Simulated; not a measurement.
**Run report: CH₉NOSi₂, molecular dynamics (part 1 of 4)**

The run: molecular dynamics of CH₉NOSi₂. Method and program: RKS B3LYP/def2-SVP.

It belongs to a series of runs on one base structure; here: dynamics from the highest image of the converged band. Figures and captions count atoms from 1; the log counts them from 0 in places.

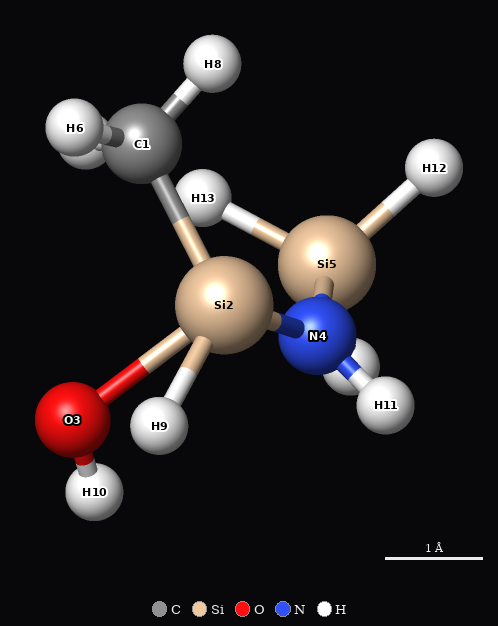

**Figure 1.** The starting structure (ball-and-stick view, seen at a tilt; atoms are numbered from 1 in the order of the input). Bond lengths as drawn: C–H 1.10 Å, C–Si 1.89 Å, H–N 1.02 Å, H–O 0.97 Å, H–Si 1.49 to 1.63 Å, N–Si 1.75 to 1.76 Å and O–Si 1.97 Å.

## The input
```yaml
crystal:
  periodic: [false, false, false]
  atoms:
    - { symbol: C, position_ang: [-0.87098, 1.667915, 0.060826] }
    - { symbol: Si, position_ang: [0.230129, 0.558972, 1.1174] }
    - { symbol: O, position_ang: [-1.15557, -0.482752, 2.050146] }
    - { symbol: "N", position_ang: [1.052166, -0.57548, 0.060186] }
    - { symbol: Si, position_ang: [0.85624, -1.032653, -1.621894] }
    - { symbol: H, position_ang: [-1.479654, 2.312681, 0.713624] }
    - { symbol: H, position_ang: [-1.556091, 1.068729, -0.562356] }
    - { symbol: H, position_ang: [-0.272771, 2.319009, -0.598117] }
    - { symbol: H, position_ang: [-0.158072, 0.098823, 2.626885] }
    - { symbol: H, position_ang: [-0.898602, -1.421794, 2.040018] }
    - { symbol: H, position_ang: [1.866306, -0.99588, 0.507221] }
    - { symbol: H, position_ang: [1.787756, -0.308, -2.540571] }
    - { symbol: H, position_ang: [-0.54087, -0.744963, -2.046902] }
    - { symbol: H, position_ang: [1.127015, -2.493906, -1.777767] }
basis:
  gaussian: { orbitals: def2-SVP }
hamiltonian:
  xc: b3lyp
md:
  timestep: 0.5
  n_steps: 200
  ensemble: nve
  temperature: 100.0
  initial_velocities: maxwell_boltzmann
  seed: 11881
```

Run as:
```bash
dft run input.yaml --threads 2 --pin off --max-ram 3072MiB --backend cpu --events-out ev --progress --plain --runs-dir out
```

## Log
```
Engine: dft, aarch64-unknown-linux-gnu
Functional definition: B3LYP
  parameter a0 = 0.2
  parameter ax = 0.72
  parameter ac = 0.81
  exchange = (1 - a0 - ax)*slater_x + ax*b88_x + a0*exact_x
  correlation = (1 - ac)*vwn_rpa_c + ac*lyp_c
1304 factors; integrals over basis functions are off by at most 6.3e-4 eV
mean field evaluation 1: about -20454.6393 eV, gradient 8.1e1 eV
mean field evaluation 2: about -20429.4180 eV, gradient 1.3e2 eV
mean field evaluation 4: about -20467.8736 eV, gradient 1.0e1 eV
mean field evaluation 8: about -20468.1205 eV, gradient 1.4e-1 eV
mean field evaluation 16: about -20468.1206 eV, gradient 1.6e-5 eV
mean field -20468.12057133 eV, -752.1895572061 hartree, gradient 1.6e-5 eV, S^2 0.000000; 0 other end points of the search recorded, 0 dependent functions left out
the calculation of the forces begins
reference -20468.12086577 eV, -752.1895680264 hartree; 29, 29 occupied and 94, 94 virtual orbitals, 1304 factors
md step     0: t =     0.00 fs  T =   100.0 K  F+E_penalty+E_count = -20468.12057133 eV  E_kin = 0.155112 eV  conserved = -20467.96545934 eV  (26 SCF iters)
these checks for a lower state are left out or cut short: starts, cluster_reference, orbital_swaps, neighbouring_geometries, increment
1304 factors; integrals over basis functions are off by at most 6.3e-4 eV
mean field -20468.11821266 eV, -752.1894705265 hartree, gradient 1.2e-5 eV, S^2 0.000000; 0 other end points of the search recorded, 0 dependent functions left out
the calculation of the forces begins
reference -20468.11850698 eV, -752.1894813425 hartree; 29, 29 occupied and 94, 94 virtual orbitals, 1304 factors
md step     1: t =     0.50 fs  T =    98.5 K  F+E_penalty+E_count = -20468.11821266 eV  E_kin = 0.152780 eV  conserved = -20467.96543219 eV  (24 SCF iters)
[... from here on the SCF iterations and repeated set-up lines of each step are left out, up to the last step ...]
md step     2: t =     1.00 fs  T =    94.4 K  F+E_penalty+E_count = -20468.11176393 eV  E_kin = 0.146405 eV  conserved = -20467.96535874 eV  (24 SCF iters)
md step     3: t =     1.50 fs  T =    88.4 K  F+E_penalty+E_count = -20468.10238351 eV  E_kin = 0.137123 eV  conserved = -20467.96526096 eV  (24 SCF iters)
md step     4: t =     2.00 fs  T =    81.5 K  F+E_penalty+E_count = -20468.09162336 eV  E_kin = 0.126460 eV  conserved = -20467.96516337 eV  (24 SCF iters)
md step     5: t =     2.50 fs  T =    74.7 K  F+E_penalty+E_count = -20468.08102885 eV  E_kin = 0.115940 eV  conserved = -20467.96508889 eV  (24 SCF iters)
md step     6: t =     3.00 fs  T =    68.8 K  F+E_penalty+E_count = -20468.07178109 eV  E_kin = 0.106730 eV  conserved = -20467.96505144 eV  (23 SCF iters)
md step     7: t =     3.50 fs  T =    64.1 K  F+E_penalty+E_count = -20468.06447557 eV  E_kin = 0.099422 eV  conserved = -20467.96505400 eV  (24 SCF iters)
md step     8: t =     4.00 fs  T =    60.6 K  F+E_penalty+E_count = -20468.05907608 eV  E_kin = 0.093988 eV  conserved = -20467.96508800 eV  (24 SCF iters)
md step     9: t =     4.50 fs  T =    58.0 K  F+E_penalty+E_count = -20468.05504657 eV  E_kin = 0.089909 eV  conserved = -20467.96513769 eV  (25 SCF iters)
md step    10: t =     5.00 fs  T =    55.7 K  F+E_penalty+E_count = -20468.05161079 eV  E_kin = 0.086428 eV  conserved = -20467.96518259 eV  (25 SCF iters)
md step    11: t =     5.50 fs  T =    53.4 K  F+E_penalty+E_count = -20468.04807146 eV  E_kin = 0.082867 eV  conserved = -20467.96520483 eV  (25 SCF iters)
md step    12: t =     6.00 fs  T =    50.9 K  F+E_penalty+E_count = -20468.04408995 eV  E_kin = 0.078896 eV  conserved = -20467.96519434 eV  (25 SCF iters)
md step    13: t =     6.50 fs  T =    48.2 K  F+E_penalty+E_count = -20468.03984165 eV  E_kin = 0.074689 eV  conserved = -20467.96515242 eV  (25 SCF iters)
md step    14: t =     7.00 fs  T =    45.7 K  F+E_penalty+E_count = -20468.03599228 eV  E_kin = 0.070901 eV  conserved = -20467.96509100 eV  (25 SCF iters)
md step    15: t =     7.50 fs  T =    44.1 K  F+E_penalty+E_count = -20468.03350251 eV  E_kin = 0.068472 eV  conserved = -20467.96503051 eV  (25 SCF iters)
md step    16: t =     8.00 fs  T =    44.1 K  F+E_penalty+E_count = -20468.03332173 eV  E_kin = 0.068332 eV  conserved = -20467.96498942 eV  (25 SCF iters)
md step    17: t =     8.50 fs  T =    45.9 K  F+E_penalty+E_count = -20468.03609824 eV  E_kin = 0.071120 eV  conserved = -20467.96497828 eV  (25 SCF iters)
md step    18: t =     9.00 fs  T =    49.7 K  F+E_penalty+E_count = -20468.04201872 eV  E_kin = 0.077024 eV  conserved = -20467.96499493 eV  (24 SCF iters)
md step    19: t =     9.50 fs  T =    55.3 K  F+E_penalty+E_count = -20468.05084522 eV  E_kin = 0.085821 eV  conserved = -20467.96502456 eV  (25 SCF iters)
md step    20: t =    10.00 fs  T =    62.6 K  F+E_penalty+E_count = -20468.06213281 eV  E_kin = 0.097084 eV  conserved = -20467.96504888 eV  (26 SCF iters)
md step    21: t =    10.50 fs  T =    71.2 K  F+E_penalty+E_count = -20468.07551907 eV  E_kin = 0.110466 eV  conserved = -20467.96505267 eV  (27 SCF iters)
md step    22: t =    11.00 fs  T =    81.2 K  F+E_penalty+E_count = -20468.09096390 eV  E_kin = 0.125933 eV  conserved = -20467.96503064 eV  (26 SCF iters)
md step    23: t =    11.50 fs  T =    92.7 K  F+E_penalty+E_count = -20468.10884006 eV  E_kin = 0.143851 eV  conserved = -20467.96498955 eV  (26 SCF iters)
md step    24: t =    12.00 fs  T =   106.3 K  F+E_penalty+E_count = -20468.12984146 eV  E_kin = 0.164895 eV  conserved = -20467.96494661 eV  (26 SCF iters)
md step    25: t =    12.50 fs  T =   122.4 K  F+E_penalty+E_count = -20468.15473271 eV  E_kin = 0.189806 eV  conserved = -20467.96492634 eV  (27 SCF iters)
md step    26: t =    13.00 fs  T =   141.2 K  F+E_penalty+E_count = -20468.18398994 eV  E_kin = 0.219033 eV  conserved = -20467.96495728 eV  (27 SCF iters)
md step    27: t =    13.50 fs  T =   162.7 K  F+E_penalty+E_count = -20468.21738823 eV  E_kin = 0.252320 eV  conserved = -20467.96506824 eV  (27 SCF iters)
md step    28: t =    14.00 fs  T =   185.9 K  F+E_penalty+E_count = -20468.25360565 eV  E_kin = 0.288328 eV  conserved = -20467.96527806 eV  (25 SCF iters)
md step    29: t =    14.50 fs  T =   209.2 K  F+E_penalty+E_count = -20468.28999643 eV  E_kin = 0.324420 eV  conserved = -20467.96557693 eV  (25 SCF iters)
md step    30: t =    15.00 fs  T =   230.1 K  F+E_penalty+E_count = -20468.32282597 eV  E_kin = 0.356934 eV  conserved = -20467.96589233 eV  (25 SCF iters)
md step    31: t =    15.50 fs  T =   246.5 K  F+E_penalty+E_count = -20468.34839764 eV  E_kin = 0.382325 eV  conserved = -20467.96607248 eV  (25 SCF iters)
md step    32: t =    16.00 fs  T =   257.4 K  F+E_penalty+E_count = -20468.36524070 eV  E_kin = 0.399304 eV  conserved = -20467.96593655 eV  (25 SCF iters)
md step    33: t =    16.50 fs  T =   265.0 K  F+E_penalty+E_count = -20468.37651521 eV  E_kin = 0.411079 eV  conserved = -20467.96543606 eV  (25 SCF iters)
md step    34: t =    17.00 fs  T =   274.3 K  F+E_penalty+E_count = -20468.39031678 eV  E_kin = 0.425485 eV  conserved = -20467.96483141 eV  (25 SCF iters)
md step    35: t =    17.50 fs  T =   290.8 K  F+E_penalty+E_count = -20468.41565908 eV  E_kin = 0.451054 eV  conserved = -20467.96460490 eV  (25 SCF iters)
md step    36: t =    18.00 fs  T =   316.3 K  F+E_penalty+E_count = -20468.45566368 eV  E_kin = 0.490629 eV  conserved = -20467.96503438 eV  (25 SCF iters)
md step    37: t =    18.50 fs  T =   346.9 K  F+E_penalty+E_count = -20468.50388281 eV  E_kin = 0.538007 eV  conserved = -20467.96587604 eV  (25 SCF iters)
md step    38: t =    19.00 fs  T =   374.8 K  F+E_penalty+E_count = -20468.54790114 eV  E_kin = 0.581306 eV  conserved = -20467.96659553 eV  (26 SCF iters)
md step    39: t =    19.50 fs  T =   393.4 K  F+E_penalty+E_count = -20468.57703624 eV  E_kin = 0.610196 eV  conserved = -20467.96684056 eV  (26 SCF iters)
md step    40: t =    20.00 fs  T =   400.4 K  F+E_penalty+E_count = -20468.58761449 eV  E_kin = 0.620999 eV  conserved = -20467.96661502 eV  (26 SCF iters)
md step    41: t =    20.50 fs  T =   397.8 K  F+E_penalty+E_count = -20468.58315148 eV  E_kin = 0.617025 eV  conserved = -20467.96612634 eV  (25 SCF iters)
md step    42: t =    21.00 fs  T =   390.5 K  F+E_penalty+E_count = -20468.57137609 eV  E_kin = 0.605786 eV  conserved = -20467.96559021 eV  (25 SCF iters)
md step    43: t =    21.50 fs  T =   384.1 K  F+E_penalty+E_count = -20468.56091201 eV  E_kin = 0.595764 eV  conserved = -20467.96514822 eV  (26 SCF iters)
md step    44: t =    22.00 fs  T =   383.0 K  F+E_penalty+E_count = -20468.55895767 eV  E_kin = 0.594081 eV  conserved = -20467.96487715 eV  (25 SCF iters)
md step    45: t =    22.50 fs  T =   390.1 K  F+E_penalty+E_count = -20468.56994917 eV  E_kin = 0.605126 eV  conserved = -20467.96482354 eV  (26 SCF iters)
md step    46: t =    23.00 fs  T =   406.0 K  F+E_penalty+E_count = -20468.59474437 eV  E_kin = 0.629721 eV  conserved = -20467.96502376 eV  (26 SCF iters)
md step    47: t =    23.50 fs  T =   428.4 K  F+E_penalty+E_count = -20468.63006101 eV  E_kin = 0.664569 eV  conserved = -20467.96549200 eV  (26 SCF iters)
md step    48: t =    24.00 fs  T =   452.7 K  F+E_penalty+E_count = -20468.66838368 eV  E_kin = 0.702216 eV  conserved = -20467.96616797 eV  (25 SCF iters)
md step    49: t =    24.50 fs  T =   472.1 K  F+E_penalty+E_count = -20468.69910233 eV  E_kin = 0.732258 eV  conserved = -20467.96684397 eV  (25 SCF iters)
md step    50: t =    25.00 fs  T =   480.1 K  F+E_penalty+E_count = -20468.71189462 eV  E_kin = 0.744755 eV  conserved = -20467.96713947 eV  (25 SCF iters)
md step    51: t =    25.50 fs  T =   474.4 K  F+E_penalty+E_count = -20468.70251706 eV  E_kin = 0.735855 eV  conserved = -20467.96666173 eV  (25 SCF iters)
md step    52: t =    26.00 fs  T =   459.6 K  F+E_penalty+E_count = -20468.67830916 eV  E_kin = 0.712873 eV  conserved = -20467.96543627 eV  (25 SCF iters)
md step    53: t =    26.50 fs  T =   446.8 K  F+E_penalty+E_count = -20468.65722704 eV  E_kin = 0.692991 eV  conserved = -20467.96423632 eV  (25 SCF iters)
md step    54: t =    27.00 fs  T =   446.4 K  F+E_penalty+E_count = -20468.65644604 eV  E_kin = 0.692367 eV  conserved = -20467.96407926 eV  (25 SCF iters)
md step    55: t =    27.50 fs  T =   459.7 K  F+E_penalty+E_count = -20468.67812983 eV  E_kin = 0.713010 eV  conserved = -20467.96512014 eV  (25 SCF iters)
md step    56: t =    28.00 fs  T =   477.6 K  F+E_penalty+E_count = -20468.70730339 eV  E_kin = 0.740850 eV  conserved = -20467.96645301 eV  (25 SCF iters)
md step    57: t =    28.50 fs  T =   488.3 K  F+E_penalty+E_count = -20468.72446722 eV  E_kin = 0.757336 eV  conserved = -20467.96713116 eV  (25 SCF iters)
md step    58: t =    29.00 fs  T =   485.1 K  F+E_penalty+E_count = -20468.71933622 eV  E_kin = 0.752402 eV  conserved = -20467.96693444 eV  (25 SCF iters)
md step    59: t =    29.50 fs  T =   469.6 K  F+E_penalty+E_count = -20468.69465431 eV  E_kin = 0.728449 eV  conserved = -20467.96620515 eV  (25 SCF iters)
md step    60: t =    30.00 fs  T =   448.8 K  F+E_penalty+E_count = -20468.66155793 eV  E_kin = 0.696174 eV  conserved = -20467.96538354 eV  (25 SCF iters)
md step    61: t =    30.50 fs  T =   430.8 K  F+E_penalty+E_count = -20468.63296631 eV  E_kin = 0.668206 eV  conserved = -20467.96476055 eV  (25 SCF iters)
md step    62: t =    31.00 fs  T =   421.9 K  F+E_penalty+E_count = -20468.61887737 eV  E_kin = 0.654412 eV  conserved = -20467.96446584 eV  (25 SCF iters)
md step    63: t =    31.50 fs  T =   425.2 K  F+E_penalty+E_count = -20468.62409197 eV  E_kin = 0.659561 eV  conserved = -20467.96453125 eV  (25 SCF iters)
md step    64: t =    32.00 fs  T =   440.1 K  F+E_penalty+E_count = -20468.64756104 eV  E_kin = 0.682618 eV  conserved = -20467.96494315 eV  (26 SCF iters)
md step    65: t =    32.50 fs  T =   462.2 K  F+E_penalty+E_count = -20468.68261619 eV  E_kin = 0.716968 eV  conserved = -20467.96564850 eV  (25 SCF iters)
md step    66: t =    33.00 fs  T =   484.5 K  F+E_penalty+E_count = -20468.71798108 eV  E_kin = 0.751467 eV  conserved = -20467.96651397 eV  (25 SCF iters)
md step    67: t =    33.50 fs  T =   498.3 K  F+E_penalty+E_count = -20468.74017937 eV  E_kin = 0.772929 eV  conserved = -20467.96725043 eV  (25 SCF iters)
md step    68: t =    34.00 fs  T =   497.0 K  F+E_penalty+E_count = -20468.73829783 eV  E_kin = 0.770893 eV  conserved = -20467.96740454 eV  (25 SCF iters)
md step    69: t =    34.50 fs  T =   479.8 K  F+E_penalty+E_count = -20468.71085777 eV  E_kin = 0.744258 eV  conserved = -20467.96659988 eV  (25 SCF iters)
md step    70: t =    35.00 fs  T =   455.0 K  F+E_penalty+E_count = -20468.67084576 eV  E_kin = 0.705782 eV  conserved = -20467.96506417 eV  (25 SCF iters)
md step    71: t =    35.50 fs  T =   436.9 K  F+E_penalty+E_count = -20468.64149186 eV  E_kin = 0.677632 eV  conserved = -20467.96385996 eV  (25 SCF iters)
md step    72: t =    36.00 fs  T =   436.1 K  F+E_penalty+E_count = -20468.64053811 eV  E_kin = 0.676506 eV  conserved = -20467.96403217 eV  (25 SCF iters)
md step    73: t =    36.50 fs  T =   451.3 K  F+E_penalty+E_count = -20468.66547887 eV  E_kin = 0.700075 eV  conserved = -20467.96540347 eV  (25 SCF iters)
md step    74: t =    37.00 fs  T =   470.1 K  F+E_penalty+E_count = -20468.69600366 eV  E_kin = 0.729209 eV  conserved = -20467.96679485 eV  (25 SCF iters)
md step    75: t =    37.50 fs  T =   479.3 K  F+E_penalty+E_count = -20468.71075037 eV  E_kin = 0.743430 eV  conserved = -20467.96732082 eV  (25 SCF iters)
md step    76: t =    38.00 fs  T =   473.1 K  F+E_penalty+E_count = -20468.70071534 eV  E_kin = 0.733758 eV  conserved = -20467.96695776 eV  (25 SCF iters)
md step    77: t =    38.50 fs  T =   454.1 K  F+E_penalty+E_count = -20468.67050279 eV  E_kin = 0.704356 eV  conserved = -20467.96614683 eV  (25 SCF iters)
md step    78: t =    39.00 fs  T =   429.9 K  F+E_penalty+E_count = -20468.63216831 eV  E_kin = 0.666856 eV  conserved = -20467.96531226 eV  (25 SCF iters)
md step    79: t =    39.50 fs  T =   408.7 K  F+E_penalty+E_count = -20468.59868037 eV  E_kin = 0.633987 eV  conserved = -20467.96469321 eV  (26 SCF iters)
md step    80: t =    40.00 fs  T =   396.8 K  F+E_penalty+E_count = -20468.57986993 eV  E_kin = 0.615477 eV  conserved = -20467.96439282 eV  (26 SCF iters)
md step    81: t =    40.50 fs  T =   397.2 K  F+E_penalty+E_count = -20468.58053001 eV  E_kin = 0.616078 eV  conserved = -20467.96445176 eV  (26 SCF iters)
md step    82: t =    41.00 fs  T =   409.2 K  F+E_penalty+E_count = -20468.59965388 eV  E_kin = 0.634773 eV  conserved = -20467.96488078 eV  (26 SCF iters)
md step    83: t =    41.50 fs  T =   428.5 K  F+E_penalty+E_count = -20468.63035624 eV  E_kin = 0.664725 eV  conserved = -20467.96563154 eV  (25 SCF iters)
md step    84: t =    42.00 fs  T =   447.7 K  F+E_penalty+E_count = -20468.66090882 eV  E_kin = 0.694390 eV  conserved = -20467.96651854 eV  (25 SCF iters)
md step    85: t =    42.50 fs  T =   458.3 K  F+E_penalty+E_count = -20468.67798145 eV  E_kin = 0.710832 eV  conserved = -20467.96714939 eV  (28 SCF iters)
md step    86: t =    43.00 fs  T =   455.0 K  F+E_penalty+E_count = -20468.67285390 eV  E_kin = 0.705837 eV  conserved = -20467.96701726 eV  (25 SCF iters)
md step    87: t =    43.50 fs  T =   440.2 K  F+E_penalty+E_count = -20468.64877450 eV  E_kin = 0.682854 eV  conserved = -20467.96592031 eV  (25 SCF iters)
md step    88: t =    44.00 fs  T =   424.6 K  F+E_penalty+E_count = -20468.62309762 eV  E_kin = 0.658611 eV  conserved = -20467.96448661 eV  (25 SCF iters)
md step    89: t =    44.50 fs  T =   421.3 K  F+E_penalty+E_count = -20468.61735215 eV  E_kin = 0.653419 eV  conserved = -20467.96393329 eV  (25 SCF iters)
md step    90: t =    45.00 fs  T =   435.1 K  F+E_penalty+E_count = -20468.63970771 eV  E_kin = 0.674909 eV  conserved = -20467.96479882 eV  (25 SCF iters)
md step    91: t =    45.50 fs  T =   458.5 K  F+E_penalty+E_count = -20468.67742540 eV  E_kin = 0.711148 eV  conserved = -20467.96627716 eV  (25 SCF iters)
md step    92: t =    46.00 fs  T =   477.7 K  F+E_penalty+E_count = -20468.70817311 eV  E_kin = 0.740971 eV  conserved = -20467.96720172 eV  (25 SCF iters)
md step    93: t =    46.50 fs  T =   483.4 K  F+E_penalty+E_count = -20468.71704107 eV  E_kin = 0.749881 eV  conserved = -20467.96716027 eV  (25 SCF iters)
md step    94: t =    47.00 fs  T =   475.1 K  F+E_penalty+E_count = -20468.70344366 eV  E_kin = 0.736967 eV  conserved = -20467.96647664 eV  (25 SCF iters)
md step    95: t =    47.50 fs  T =   458.6 K  F+E_penalty+E_count = -20468.67705396 eV  E_kin = 0.711408 eV  conserved = -20467.96564604 eV  (25 SCF iters)
md step    96: t =    48.00 fs  T =   441.9 K  F+E_penalty+E_count = -20468.65046294 eV  E_kin = 0.685467 eV  conserved = -20467.96499564 eV  (26 SCF iters)
md step    97: t =    48.50 fs  T =   431.5 K  F+E_penalty+E_count = -20468.63388914 eV  E_kin = 0.669234 eV  conserved = -20467.96465524 eV  (26 SCF iters)
md step    98: t =    49.00 fs  T =   430.8 K  F+E_penalty+E_count = -20468.63279606 eV  E_kin = 0.668147 eV  conserved = -20467.96464905 eV  (26 SCF iters)
md step    99: t =    49.50 fs  T =   439.9 K  F+E_penalty+E_count = -20468.64729237 eV  E_kin = 0.682328 eV  conserved = -20467.96496437 eV  (26 SCF iters)
md step   100: t =    50.00 fs  T =   455.6 K  F+E_penalty+E_count = -20468.67230392 eV  E_kin = 0.706740 eV  conserved = -20467.96556403 eV  (25 SCF iters)
md step   101: t =    50.50 fs  T =   471.9 K  F+E_penalty+E_count = -20468.69833104 eV  E_kin = 0.731992 eV  conserved = -20467.96633887 eV  (25 SCF iters)
md step   102: t =    51.00 fs  T =   481.2 K  F+E_penalty+E_count = -20468.71346517 eV  E_kin = 0.746435 eV  conserved = -20467.96702996 eV  (25 SCF iters)
md step   103: t =    51.50 fs  T =   477.4 K  F+E_penalty+E_count = -20468.70767414 eV  E_kin = 0.740459 eV  conserved = -20467.96721519 eV  (25 SCF iters)
md step   104: t =    52.00 fs  T =   459.5 K  F+E_penalty+E_count = -20468.67920213 eV  E_kin = 0.712670 eV  conserved = -20467.96653167 eV  (25 SCF iters)
```

Timing: the B3LYP/def2-SVP dynamics run behind this (14 atoms in its input) took 9.4 min of wall time on 2 threads of Arm Neoverse V2, with a peak memory of 0.29 GiB. The host was shared, so the time is rough. The program was a development build.
